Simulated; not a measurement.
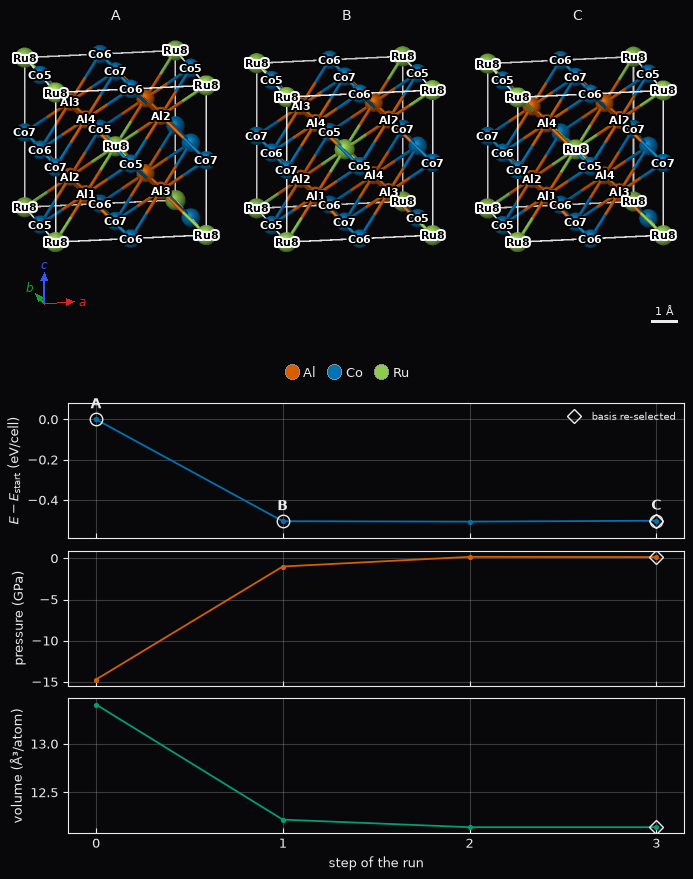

Frames of a relaxation of solid Al4Co3Ru (a generated structure, set up in Im-3m) (coarse preliminary run), marked on the history of the run. A ball-and-stick model of the conventional cell (2 times the calculation's cell), seen slightly off an axis. Lengths and directions refer to the drawn axes.

All numbers below come from an electronic-structure code, DFT PBE, scalar-relativistic, plane waves, PAW. Settings: plane-wave cutoff 420 eV; k-point mesh 4 × 4 × 4; occupations gaussian; smearing width 0.1 eV; collinear spin; cell and atoms relaxed; force threshold 0.04 eV/Å; at most 70 steps.

What happens along the run?

Answer. The atoms keep their places relative to the cell (all moves are under 0.005 Å). Cell: a = b = c 5.986 → 5.792 Å (−3.2 %). Volume −9.4 %. Near-neighbour distances that change, for instance: Al1–Co5 2.592 → 2.508 Å, Al1–Ru8 2.592 → 2.508 Å. The space group stays Im-3m (No. 229). After 2 accepted moves (3 points after the start) the energy has fallen by 0.502 eV per cell of the calculation. All forces vanish by symmetry, so only the cell relaxes. Pressure: −14.71 GPa at the start and 0.15 GPa at the end. At 1 point the geometry stayed and the basis and grid were re-selected for the new cell (energy shift of 4.4 meV per cell of the calculation at most each time). The program noted that the starting moments weren't kept. Energy changes below include the shifts from bases selected anew. From step 0 to 1: volume −8.8 %, energy −0.505 eV per cell of the calculation. From step 1 to 3: volume −0.6 %, energy +2.4 meV per cell of the calculation.

Timing: a run of the PBE cell relaxation behind this (8 atoms in its input) took 10 s of wall time on one thread of AMD EPYC 9R45 (Zen 5), with a peak memory of 0.49 GiB. Command: `dft run input.yaml --threads 1 --pin off --max-ram 2560MiB --backend cpu --events-out ev --progress --plain --runs-dir out`. The host was shared with other jobs. The program was a development build.
